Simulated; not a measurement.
# SiC (model cell, started as layered BN type): a soft mode frozen in

Which phase does SiC (model cell, started as layered BN type) fall into along its unstable mode, and how much energy does it gain?

Method: DFT PBEsol, scalar-relativistic, plane waves, PAW.

The structure was built from a prototype and need not be the compound's stable phase.

## 1. Set-up

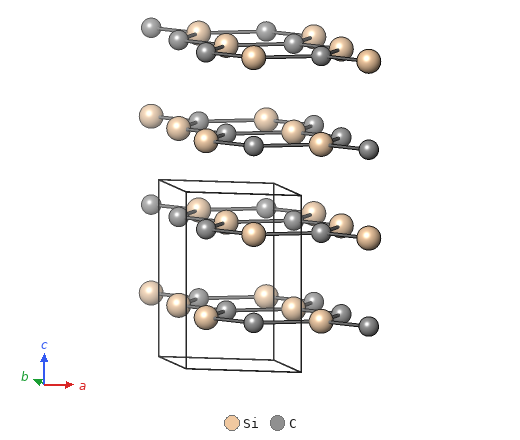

Start, viewed slightly off an axis; silicon light orange, carbon grey. 2×3×2 cells are drawn.

## 2. Phonons on a q mesh

The cell comes from relaxations at this level that are not shown. Stability and thermal properties need the whole zone. Linear response on a 3×3×2 q mesh gives force constants as far as a supercell of that size would.

The input, input.yaml:

```yaml
crystal:
  lattice:
    - [3.1677838643, 0.0, 0.0]
    - [-1.5838919322, 2.7433813001, 0.0]
    - [0.0, 0.0, 4.6859849543]
  atoms:
    - { symbol: Si, position: [0.3333333333, 0.6666666667, 0.25] }
    - { symbol: Si, position: [0.6666666667, 0.3333333333, 0.75] }
    - { symbol: C, position: [0.6666666667, 0.3333333333, 0.25] }
    - { symbol: C, position: [0.3333333333, 0.6666666667, 0.75] }
kpoints:
  mp_grid: { grid: [15, 15, 8] }
hamiltonian:
  xc: pbesol
scf:
  occupations: { method: methfessel_paxton, width: 0.15 }
output:
  eigenvalues: true
phonons:
  method: dfpt
  qmesh: [3, 3, 2]
  temperatures: { t_max: 1000, t_step: 50 }
  qpath:
    path:
      - [[0.0, 0.0, 0.0], [0.5, 0.0, 0.0], [0.33333333, 0.33333333, 0.0], [0.0, 0.0, 0.0], [0.0, 0.0, 0.5], [0.5, 0.0, 0.5], [0.33333333, 0.33333333, 0.5], [0.0, 0.0, 0.5]]
      - [[0.5, 0.0, 0.5], [0.5, 0.0, 0.0]]
      - [[0.33333333, 0.33333333, 0.5], [0.33333333, 0.33333333, 0.0]]
    npoints: 10
```

The run is started by

```
$ dft run input.yaml --threads 4 --pin off --max-ram 7168MiB --backend cpu --events-out ev --progress --plain --runs-dir out
```

Numbers of over 12 decimals in the logs are rounded to 6 here.

Output:

```text
Warning: phonons: the dynamical matrix that this run interpolates holds no multipole term above the dipole-dipole one, and a site of this crystal is no centre of inversion, so its interpolated transverse optical and acoustic branches and sound speeds can stay off near Gamma, and the density of states and the thermodynamics with them. What a run solves at a wave vector of phonons.qpoints, Gamma apart, where the deck admits one, is free of this, and under fd what a larger phonons.supercell samples
Engine: dft, x86_64-unknown-linux-gnu
Pseudopotentials: kind: paw
Pseudopotential: Si, paw, valence charge 4, recommended cutoff 420 eV (normal), Si.paw
Pseudopotential: C, paw, valence charge 4, recommended cutoff 420 eV (normal), C.paw
Functional definition: PBEsol
  exchange = pbesol_x
  correlation = pbesol_c
Crystal: 4 atoms, lattice volume = 40.723 Å³
Basis set: ecut = 420 eV, 795 PW (Γ), exchange–correlation on 48×48×64 points (8 copies of the dense FFT grid, shifted against one another)
Bands: 12, of which v1, the nominal top of the filled ones, is band 8 counted from 1 (7 counted from 0)
Symmetry: 24 space group operations
k-points: 135 of 1800
Non-local potential: Si, projectors of the file, l = 0: 2, l = 1: 2, l = 2: 2
Non-local potential: C, projectors of the file, l = 0: 2, l = 1: 2, l = 2: 1
PAW form: soft (Blöchl's): semilocal exchange-correlation on the pseudo side does not see the compensation charge
PAW frozen core: Si, regenerated for the run's functional, and the local potential with it (the file was generated under x = pbe(κ = 0.804, μ = 0.219515), c = pbe(β = 0.066725))
PAW frozen core: C, regenerated for the run's functional, and the local potential with it (the file was generated under x = pbe(κ = 0.804, μ = 0.219515), c = pbe(β = 0.066725))
PAW one-centre angular grid: Si, 110 points (default); XC on 64 Gauss nodes
PAW one-centre angular grid: C, 110 points (default); XC on 64 Gauss nodes
Initial density: superposition of atomic densities (neutral atoms: chi_scale 0, normalization atom), corrected by the library's trained network
Initial wavefunctions: pseudopotential atomic-orbital guess
Functional: x = pbesol(κ = 0.804, μ = 0.123457), c = pbesol(β = 0.046)
SCF iter   1: F=—  HF=-1735.636613 eV  |F-HF|=—  |Δ(HF+E_count)|=         —  Δρ=3.92e-3  dr2=6.78e-3  ethr=1.77e-3  ⟨swp⟩=5.1  Hψ=10459  notcnv=0
preconditioner: auto → none  [metal: Δε(μ)=0.052 eV  Ē_g=11.513 eV  σ=0.150 eV  W_gap=0.29  n_scr=8 (ndim 8)  ℏωp=23.3 eV  f_vac=0.000  D(μ)=0.20/eV (n_scr^D=0)  sad-step TF]
SCF iter   2: F=—  HF=-1735.635733 eV  |F-HF|=—  |Δ(HF+E_count)|=   8.81e-4  S|Δr|=    0.00e0  Δρ=1.75e-3  dr2=1.34e-3  ethr=4.24e-5  ⟨swp⟩=1.3  Hψ=2957  notcnv=0
SCF iter   3: F=—  HF=-1735.635534 eV  |F-HF|=—  |Δ(HF+E_count)|=   1.99e-4  S|Δr|=    0.00e0  Δρ=4.35e-4  dr2=8.56e-5  ethr=8.35e-6  ⟨swp⟩=2.0  Hψ=2682  notcnv=0
SCF iter   4: F=—  HF=-1735.635522 eV  |F-HF|=—  |Δ(HF+E_count)|=   1.15e-5  S|Δr|=    0.00e0  Δρ=7.02e-5  dr2=9.22e-7  ethr=5.35e-7  ⟨swp⟩=2.3  Hψ=2521  notcnv=0
SCF iter   5: F=—  HF=-1735.635523 eV  |F-HF|=—  |Δ(HF+E_count)|=   8.60e-7  S|Δr|=    0.00e0  Δρ=8.40e-6  dr2=1.97e-8  ethr=5.76e-9  ⟨swp⟩=2.5  Hψ=2562  notcnv=0
SCF iter   6: F=—  HF=-1735.635523 eV  |F-HF|=—  |Δ(HF+E_count)|=   3.77e-9  S|Δr|=    0.00e0  Δρ=2.97e-6  dr2=2.45e-9  ethr=1.23e-10  ⟨swp⟩=2.0  Hψ=2474  notcnv=0
SCF iter   7: F=—  HF=-1735.635523 eV  |F-HF|=—  |Δ(HF+E_count)|=  3.71e-10  S|Δr|=    0.00e0  Δρ=1.64e-7  dr2=1.23e-11  ethr=1.53e-11  ⟨swp⟩=2.8  Hψ=2958  notcnv=0
SCF iter   8: F=-1735.635523 eV  HF=-1735.635523 eV  |F-HF|=6.82e-13  |Δ(HF+E_count)|=  1.82e-12  S|Δr|=    0.00e0  Δρ=2.20e-8  dr2=1.78e-13  ethr=1.00e-12  ⟨swp⟩=5.2  Hψ=6374  notcnv=0
SCF 1 converged in 8 iterations: F = -1735.635523 eV  dr2 = 1.78e-13
  greatest PAW one-centre occupation: 0.649 electrons in one spin orbital (limit 2), on the C atom at site 3 (counted from 0), in its partial waves of l = 0
Initial density: read from a saved state, or passed on in memory by an earlier SCF of this step, an earlier step, the calling program or the single point that the run made first
iter 1 solved again at ethr=4.42e-8 eV; its pass at ethr=3.10e-3 eV (dr2=7.08e-6 eV) is discarded
SCF iter   1: F=—  HF=-1735.635523 eV  |F-HF|=—  |Δ(HF+E_count)|=         —  Δρ=2.94e-7  dr2=1.59e-11  ethr=4.42e-8  ⟨swp⟩=3.1  Hψ=15473  notcnv=0
eigensolver tolerance schedule: the retry pair's looser diagonalisation over-reported the residual by 445744.86 of it (diagonalisation noise at an unbounded share of the residual, at the tolerance the schedule requests for it); recorded, not acted on — ethr = c·dr2/N_el stays at c = 1.0e-1
preconditioner: auto → none  [insulator: Δε(μ)=0.121 eV  Ē_g=11.530 eV  σ=0.150 eV  W_gap=0.55  n_scr=8 (ndim 8)  ℏωp=23.3 eV  f_vac=0.000  D(μ)=0.20/eV (n_scr^D=0)  ε∞_Penn≈5.1]
SCF iter   2: F=—  HF=-1735.635523 eV  |F-HF|=—  |Δ(HF+E_count)|=   1.10e-7  S|Δr|=    0.00e0  Δρ=1.44e-7  dr2=4.82e-12  ethr=1.00e-12  ⟨swp⟩=2.4  Hψ=8088  notcnv=0
SCF iter   3: F=-1735.635523 eV  HF=-1735.635523 eV  |F-HF|=4.55e-13  |Δ(HF+E_count)|=  2.27e-12  S|Δr|=    0.00e0  Δρ=9.41e-8  dr2=1.62e-12  ethr=1.00e-12  ⟨swp⟩=1.0  Hψ=3780  notcnv=0
SCF 2 converged in 3 iterations: F = -1735.635523 eV  dr2 = 1.62e-12
phonons: the bands overlap, so this run is a metal and interpolates without the dipole-dipole term. If the crystal is really an insulator or semiconductor, its LO-TO splitting is missing
NSCF: frozen V_eff on 135 k-points
WARN: eigensolver did not converge in 13 slots of this pass, the one above among them; of largest residual over every band (k=31): 1 band(s) unlocked (lowest unlocked band 11, counted from 0; max residual 4.65e-4 eV among the unlocked bands, 4.65e-4 eV over every band); of lowest unlocked band (k=12): band 11
NSCF: frozen V_eff on 320 k-points
DFPT response loops at q = (0, 0, 0) (fractional): preconditioner auto → Kerker (q_TF=auto, 2.335 Å⁻¹) (partly filled bands, converged f_vac=0.000); β = 1.00, the filter's whole step (`scf.mixing.beta` (0.50) is not read by the response loops under this deck's `scf.mixing.preconditioner`; to damp them name `kerker` or `kerker_dos`, under which they read `scf.mixing.beta`, and type it under 1.00, their step now; both keys bind the ground state too); Broyden in place of MSR1
NSCF: frozen V_eff on 640 k-points
DFPT response loops at q = (0, 0, -0.5) (fractional): mixed as the last ones told, above
NSCF: frozen V_eff on 1200 k-points
DFPT response loops at q = (0, 0.333333, 0) (fractional): mixed as the last ones told, above
NSCF: frozen V_eff on 1200 k-points
DFPT response loops at q = (0, 0.333333, -0.5) (fractional): mixed as the last ones told, above
NSCF: frozen V_eff on 1200 k-points
DFPT response loops at q = (0.333333, 0.333333, 0) (fractional): mixed as the last ones told, above
NSCF: frozen V_eff on 1200 k-points
DFPT response loops at q = (0.333333, 0.333333, -0.5) (fractional): mixed as the last ones told, above
SCF converged after 8 iterations
Stability not checked: this state was not tested for a lower state beside it, because cold or Methfessel-Paxton smearing, or corrected tetrahedra, fill the levels in a way that the test cannot read (fill_not_monotonic; see scf.lower_state_search)
Free energy (F): -1735.635523 eV
Harris-Foulkes:  -1735.635523 eV  (|F-HF|=6.82e-13)
Internal energy: -1735.635834 eV  (E = F + TS)
E sigma→0 (E₀):  -1735.635601 eV
Entropy (-TS):   0.000311 eV (0.078 meV/atom)
Fermi energy:    11.720213 eV
--- Per-component energies (eV) ---
  E_band       = 60.879738
  E_kinetic    = 271.678163
  E_local      = -202.956284  (includes V_loc(G=0)·N_el)
  E_nonlocal   = 103.000944
  E_hartree    = 62.999218
  E_xc         = -209.361142
  E_vxc        = -218.489424  (∫ρ·V_xc dr)
  E_paw        = -1188.362712  (= ΣΔE_a)
  E_vpaw       = -18.352131  (= ΣTr[D̂ρ^β])
  E_aug_tail   = 0.000028  (compensation charges beyond the density's cutoff)
  E_ewald      = -572.739373
  E_core_change = 0.105322  (= ΣΔE_core)
  E_smearing   = 0.000311  (= −TS)
  E_closure    = 0.000000  (closes the sum)
  Σ components = -1735.635523   (vs F -1735.635523, Δ=0.00e0)
--- Band table (eV; the first three rows and the last of 135) ---
  k-point 0: bands = [... 4 lower, 7.3276, 9.0085, 9.0085, 12.3537, 12.8073, 15.5120, 15.5120, 16.1630]
  k-point 1: bands = [... 4 lower, 7.3822, 8.9340, 8.9340, 11.7915, 12.9036, 15.5221, 15.5221, 16.5249]
  k-point 2: bands = [... 4 lower, 7.5412, 8.7271, 8.7271, 10.4918, 13.1942, 15.5963, 15.5963, 16.3771]
  k-point 134: bands = [... 4 lower, 3.7590, 3.7590, 9.9633, 9.9633, 14.0143, 14.0143, 17.0232, 17.0232]
--- Phonons (Γ-DFPT): 4 representative perturbations + reference (Σ response iterations 12) ---
  ASR residual: 2.513e-5 → 0.000e0 eV/Å²; symmetrization residual: 3.006e-7 eV/Å²
  ASR residual per site (eV/Å²): 2.51e-5 2.51e-5 1.65e-5 1.65e-5
  Γ frequencies (cm⁻¹): -592.93 -88.01 0.00 0.00 0.00 212.39 212.39 586.02 916.03 916.03 925.13 925.13
--- Phonons (arbitrary-q DFPT): 6 irreducible q on the 3×3×2 mesh ---
  q = [0.0000, 0.0000, 0.0000] (star 1, of the zone-centre solve; hermiticity 2.21e-8, symmetrization 9.88e-12): -592.93 -88.01 -0.00 0.00 0.00 212.39 212.39 586.02 916.03 916.03 925.13 925.13
  q = [0.0000, 0.0000, -0.5000] (star 1, 4 solved perturbations in 910 linear systems a pass and spin channel, the states on 320 of 1800 k-point pairs; hermiticity 2.80e-8, symmetrization 6.67e-9): 148.54 148.54 177.48 177.48 177.48 177.48 543.20 543.20 920.35 920.35 920.35 920.35
  q = [0.0000, 0.3333, 0.0000] (star 6, 6 solved perturbations on 600 of 1800 k-point pairs; hermiticity 1.93e-8, symmetrization 2.28e-11): -477.24 -259.01 211.05 275.55 317.27 468.67 523.01 525.77 883.55 897.58 917.21 971.38
  q = [0.0000, 0.3333, -0.5000] (star 6, 6 solved perturbations on 600 of 1800 k-point pairs; hermiticity 1.33e-8, symmetrization 2.76e-9): 81.56 81.56 290.71 290.71 313.91 313.91 548.70 548.70 902.86 902.86 925.87 925.87
  q = [0.3333, 0.3333, 0.0000] (star 2, 4 solved perturbations in 1660 linear systems a pass and spin channel, the states on 600 of 1800 k-point pairs; hermiticity 7.39e-8, symmetrization 2.18e-8): -365.69 -365.69 383.73 428.68 428.68 464.25 550.02 550.02 839.61 839.61 904.64 968.47
  q = [0.3333, 0.3333, -0.5000] (star 2, 4 solved perturbations in 1660 linear systems a pass and spin channel, the states on 600 of 1800 k-point pairs; hermiticity 6.85e-8, symmetrization 1.38e-8): 128.85 128.85 139.29 139.29 439.66 439.66 604.06 604.06 830.97 830.97 944.97 944.97
  sum rule: each row above includes the acoustic sum rule's correction from the zone centre's row sums; it moved no ω² by more than (0.61 cm⁻¹)²
  mesh force constants: q→R imaginary residual 1.52e-16; ASR residual 2.513e-5 → 0.000e0 eV/Å²; symmetrization residual 2.842e-14 eV/Å²
  interpolated dispersion: 93 rows × 12 modes
  density of states and harmonic sums: on the 24×24×14 q-mesh, interpolated from the force constants of a 3×3×2 supercell (no non-analytic term)
  largest difference from the sums on the solved wave vectors: F 8.23e-2 eV, S 1.22e-4 and C_V 3.96e-5 eV/K
  zero-point energy: 0.370360 eV/cell   skipped modes (ω ≤ 0): 749, of them read as no rigid motion or as one in doubt: 746 (1.627e0 modes/cell left out, lowest -592.93 cm⁻¹)   left out of the sums: 1.36e-1 of the cell's modes: C_V's classical limit lies that fraction below 3 k_B per atom; for a crystal, a wire or a layer, F and S can be off by more, and a phonons.interpolated_qmesh denser along its periods is the remedy for the sampling
```

It took 40 s on 4 threads of AMD EPYC 9R45 (Zen 5), shared host; peak memory 1 GiB; 2.5 min of CPU time.

Reading the cycles: dr2 is the Hartree energy of the density residual (eV), the measure of convergence; HF is the Harris–Foulkes estimate of the energy, which meets the free energy F at convergence.

This step gave:

```
volume per atom                                         : 10.18 Å³
gap on the k-mesh                                       : 0 eV
sum-rule residual before enforcement                    : 2.51e-5 eV/Å²
lowest frequency on the path                            : -592.9 cm⁻¹
point group                                             : 6/mmm
highest frequency on the path or at a solved wavevector : 973 cm⁻¹
highest optical mode at the zone centre (no LO-TO term) : 925.1 cm⁻¹
lowest optical zone-centre mode                         : -592.9 cm⁻¹
lowest mode on the q mesh (acoustic modes at Γ apart)   : -592.9 cm⁻¹
```

Frequencies (cm⁻¹) solved at each irreducible wavevector; negative means imaginary. Frequencies by wavevector, by row:

| q in reciprocal lattice units | star | mode 1 | mode 2 | mode 3 | mode 4 | mode 10 | mode 11 | mode 12 |
| --- | --- | --- | --- | --- | --- | --- | --- | --- |
| 0 0 0 | 1 | -592.9 | -88 | 0 | 0 | 916 | 925.1 | 925.1 |
| 0 0 -0.5 | 1 | 148.5 | 148.5 | 177.5 | 177.5 | 920.4 | 920.4 | 920.4 |
| 0 0.3333 0 | 6 | -477.2 | -259 | 211.1 | 275.6 | 897.6 | 917.2 | 971.4 |
| 0 0.3333 -0.5 | 6 | 81.6 | 81.6 | 290.7 | 290.7 | 902.9 | 925.9 | 925.9 |
| 0.3333 0.3333 0 | 2 | -365.7 | -365.7 | 383.7 | 428.7 | 839.6 | 904.6 | 968.5 |
| 0.3333 0.3333 -0.5 | 2 | 128.8 | 128.8 | 139.3 | 139.3 | 831 | 945 | 945 |

Interpolated from a 3×3×2 q mesh. The phonon branches at the labelled points (cm⁻¹):

| point | branch 1 | branch 2 | branch 3 | branch 4 | branch 9 | branch 10 | branch 11 | branch 12 |
| --- | --- | --- | --- | --- | --- | --- | --- | --- |
| Γ | -593 | -88 | 0 | 0 | 916 | 916 | 925 | 925 |
| M | -421 | -316 | 233 | 349 | 863 | 897 | 914 | 937 |
| K | -366 | -366 | 384 | 429 | 840 | 840 | 905 | 968 |
| Γ | -593 | -88 | 0 | 0 | 916 | 916 | 925 | 925 |
| A | 148 | 148 | 178 | 178 | 920 | 920 | 920 | 920 |
| L | 77 | 77 | 222 | 222 | 898 | 898 | 899 | 899 |
| H | 129 | 129 | 139 | 139 | 831 | 831 | 945 | 945 |
| A | 148 | 148 | 178 | 178 | 920 | 920 | 920 | 920 |
| jump to L | 77 | 77 | 222 | 222 | 898 | 898 | 899 | 899 |
| M | -421 | -316 | 233 | 349 | 863 | 897 | 914 | 937 |
| jump to H | 129 | 129 | 139 | 139 | 831 | 831 | 945 | 945 |
| K | -366 | -366 | 384 | 429 | 840 | 840 | 905 | 968 |

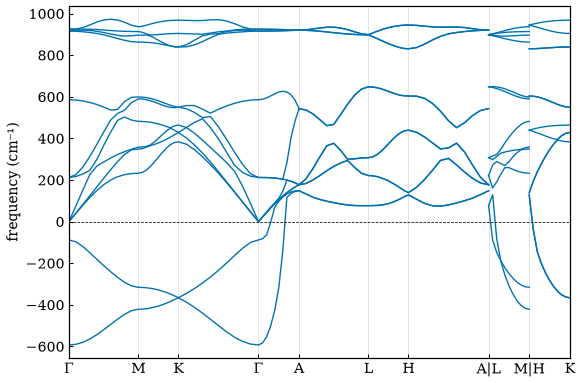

Phonon branches along the path.

Symmetry leaves 6 wavevectors to solve. The lowest mode among them, the acoustic zeros apart, lies at Γ and is imaginary, 592.9i cm⁻¹, so the energy falls along it.

## 3. The mode frozen in, largest atomic shift 0 Å

The mode followed lies at q = (0, 0.333, 0) with frequency 477.2i cm⁻¹, one of the unstable modes though not the softest. At small amplitude the distorted cell has space group no. 12 by a symmetry search on the positions. The undistorted cell that holds it gives the zero of energy on the same k mesh.

System of this step: SiC (model cell, started as layered BN type). Symmetry: P6_3/mmc, No. 194, hexagonal system. The conventional cell has a = 3.168 Å, b = 3.168 Å, c = 4.686 Å, α = 90.00°, β = 90.00°, γ = 120.00°. Nearest to Si lie 3 C at 1.83 Å. Nearest to C lie 3 Si at 1.83 Å. Farther neighbours are not listed.

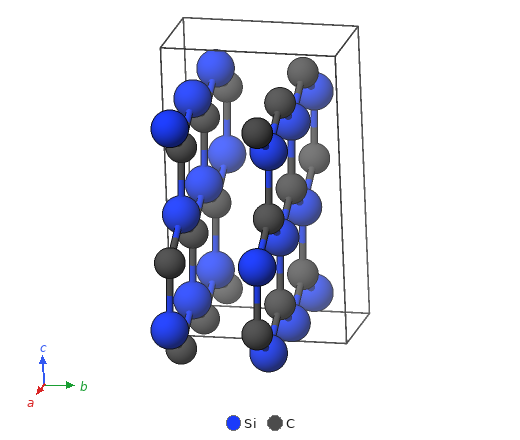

The cell of this step (silicon blue, carbon dark grey). 3×1×1 cells are drawn.

The input, input.yaml:

```yaml
crystal:
  lattice:
    - [-3.1677838643, 0.0, 0.0]
    - [0.0, 0.0, -4.6859849543]
    - [-1.5838919321, -8.2301439005, 0.0]
  atoms:
    - { symbol: Si, position: [0.7777777778, 0.75, 0.4444444444] }
    - { symbol: Si, position: [0.4444444444, 0.75, 0.1111111111] }
    - { symbol: Si, position: [0.1111111111, 0.75, 0.7777777778] }
    - { symbol: Si, position: [0.2222222222, 0.25, 0.5555555556] }
    - { symbol: Si, position: [0.8888888889, 0.25, 0.2222222222] }
    - { symbol: Si, position: [0.5555555556, 0.25, 0.8888888889] }
    - { symbol: C, position: [0.2222222222, 0.75, 0.5555555556] }
    - { symbol: C, position: [0.8888888889, 0.75, 0.2222222222] }
    - { symbol: C, position: [0.5555555556, 0.75, 0.8888888889] }
    - { symbol: C, position: [0.7777777778, 0.25, 0.4444444444] }
    - { symbol: C, position: [0.4444444444, 0.25, 0.1111111111] }
    - { symbol: C, position: [0.1111111111, 0.25, 0.7777777778] }
kpoints:
  mp_grid: { grid: [10, 8, 10] }
hamiltonian:
  xc: pbesol
scf:
  occupations: { method: methfessel_paxton, width: 0.15 }
output:
  forces: true
  stress: true
  eigenvalues: true
```

Output:

```text
[...]
Crystal: 12 atoms, lattice volume = 122.170 Å³
Basis set: ecut = 420 eV, 2405 PW (Γ), exchange–correlation on 48×64×120 points (8 copies of the dense FFT grid, shifted against one another)
Bands: 36, of which v1, the nominal top of the filled ones, is band 24 counted from 1 (23 counted from 0)
Symmetry: 24 space group operations
[...]
k-points: 155 of 800
[...]
k-point 0: bands = [... 20 lower, 9.0074, 9.2790, 9.2790, 11.9677, 11.9677, 12.3504, 12.8062, 15.5120, ... 8 higher]
  k-point 1: bands = [... 20 lower, 8.9458, 8.9998, 9.7910, 11.7639, 12.2112, 12.3205, 12.8945, 15.4440, ... 8 higher]
  k-point 2: bands = [... 20 lower, 8.7678, 8.9748, 10.2905, 11.6032, 12.2293, 12.4889, 13.1219, 15.2798, ... 8 higher]
  k-point 154: bands = [... 20 lower, 9.3064, 9.3064, 9.5048, 9.5048, 13.7224, 13.7224, 13.8692, 13.8692, ... 8 higher]
[key lines of the parts left out:]
SCF converged after 6 iterations
Free energy (F): -5206.907375 eV
Fermi energy:    11.684862 eV
P = ⅓ Tr σ = 0.0180 GPa (0.180 kbar)
```

Wall time 2.8 s (4 threads); peak memory 0.84 GiB.

Numbers from this step:

```
pressure                         : 0.01800 GPa
energy from the undistorted cell : 0 meV/atom
```

The run ends at a pressure of 0.02 GPa, with forces up to 0.0048 eV/Å.

## 4. The mode frozen in, largest atomic shift 0.32 Å

The atoms are moved along the unstable eigenvector, the largest shift by 0.32 Å, with the cell fixed.

The input, input.yaml:

```yaml
crystal:
  lattice:
    - [-3.1677838643, 0.0, 0.0]
    - [0.0, 0.0, -4.6859849543]
    - [-1.5838919321, -8.2301439005, 0.0]
  atoms:
    - { symbol: Si, position: [0.7777777778, 0.7970928954, 0.4444444444] }
    - { symbol: Si, position: [0.4444444444, 0.7366078506, 0.1111111111] }
    - { symbol: Si, position: [0.1111111111, 0.7163009624, 0.7777777778] }
    - { symbol: Si, position: [0.2222222222, 0.2837003878, 0.5555555556] }
    - { symbol: Si, position: [0.8888888889, 0.2633932768, 0.2222222222] }
    - { symbol: Si, position: [0.5555555556, 0.2029075579, 0.8888888889] }
    - { symbol: C, position: [0.2222222222, 0.7012700753, 0.5555555556] }
    - { symbol: C, position: [0.8888888889, 0.73044007, 0.2222222222] }
    - { symbol: C, position: [0.5555555556, 0.8182880871, 0.8888888889] }
    - { symbol: C, position: [0.7777777778, 0.1817112617, 0.4444444444] }
    - { symbol: C, position: [0.4444444444, 0.2695582973, 0.1111111111] }
    - { symbol: C, position: [0.1111111111, 0.2987279637, 0.7777777778] }
kpoints:
  mp_grid: { grid: [10, 8, 10] }
hamiltonian:
  xc: pbesol
scf:
  occupations: { method: methfessel_paxton, width: 0.15 }
output:
  forces: true
  stress: true
  eigenvalues: true
  write_density: true
  write_potential: true
  elf: true
  volumetric_format: npy
```

Output:

```text
[...]
k-point 0: bands = [... 20 lower, 8.8071, 9.2603, 9.6119, 11.0680, 12.0527, 12.3970, 12.9345, 15.2079, ... 8 higher]
  k-point 1: bands = [... 20 lower, 8.8315, 9.2588, 9.5872, 11.0375, 12.0158, 12.4742, 13.0171, 15.2447, ... 8 higher]
  k-point 2: bands = [... 20 lower, 8.9846, 9.2503, 9.6017, 10.9539, 11.9412, 12.6592, 13.2243, 15.3178, ... 8 higher]
  k-point 226: bands = [... 20 lower, 8.4543, 9.1899, 9.4583, 9.6496, 13.3483, 13.5103, 13.7505, 13.8183, ... 8 higher]
[key lines of the parts left out:]
SCF converged after 7 iterations
Free energy (F): -5208.576816 eV
Fermi energy:    11.367918 eV
P = ⅓ Tr σ = 4.3330 GPa (43.330 kbar)
```

The job ended after 5.5 s (4 threads; peak memory 1 GiB; 21 s of CPU time).

Numbers from this step:

| Item | Value |
| --- | --- |
| pressure | 4.333 GPa |
| gap on the k-mesh | 0.4840 eV |
| energy from the undistorted cell | -139.1 meV/atom |

The energy, extrapolated to zero smearing, is -139.14 meV/atom against the undistorted cell.

The run ends at a pressure of 4.33 GPa, with forces up to 1.7 eV/Å.

[end of part 1 of 2]

[Logs are printed without paths, hosts, clocks, repeated set-up lines and the standing remarks that a program may print on its own settings, such as how far it seeks lower states.]

[Hosts, paths, dates, database ids (printed as entryN), source tags and the programs' standing remarks are cut or masked in the printed files.]
